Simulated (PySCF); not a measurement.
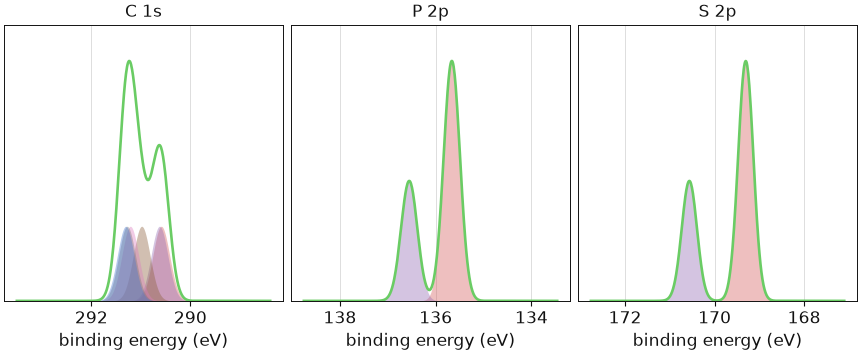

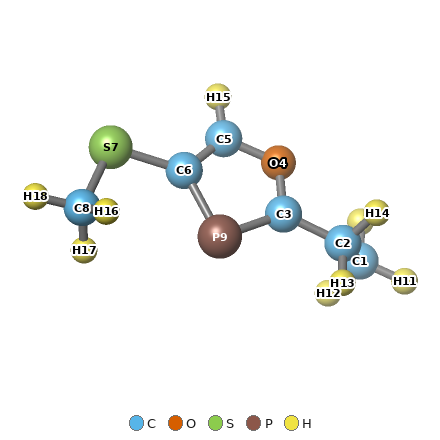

Simulated XPS of C₆H₉OPS, SMILES CCc1occ(SC)p1. Vertical core-electron binding energies by ΔSCF (SCAN, pcX-2 on the ionised atom, pcseg-1 elsewhere, spin-free X2C; PySCF 2.14.0, at a PBE0-D3(BJ)/def2-SVP geometry (no frequency check)), gas phase, against the vacuum level. One atom of each kind was ionised; within a panel, areas follow the number of like atoms and 2j + 1 (2p levels are split by first-order spin-orbit coupling, an approximation), each panel is scaled alone, Gaussians of 0.4 eV full width. Only the regions named are shown. Lines closer than the width merge in the curve.

Q: Assign the components.

A:
| level | atoms | binding energy (eV) |
| --- | --- | --- |
| C 1s | C3 | 291.3 |
| C 1s | C8 | 291.3 |
| C 1s | C5 | 291.2 |
| C 1s | C2 | 291.0 |
| C 1s | C1 | 290.6 |
| C 1s | C6 | 290.6 |
| P 2p1/2 | P9 | 136.6 |
| P 2p3/2 | P9 | 135.7 |
| S 2p1/2 | S7 | 170.6 |
| S 2p3/2 | S7 | 169.3 |

Q: How large is the chemical shift across the C 1s region?

A: 0.7 eV, from C6 at 290.6 eV to C3 at 291.3 eV.

Caveats: one conformer of a flexible molecule.

Timing: the PySCF run behind this (18 atoms in its input) needed 3.7 min of wall time on one thread of Intel Xeon Platinum 8488C, with a peak memory of 0.75 GiB. The host was shared with other jobs, which can slow a run.
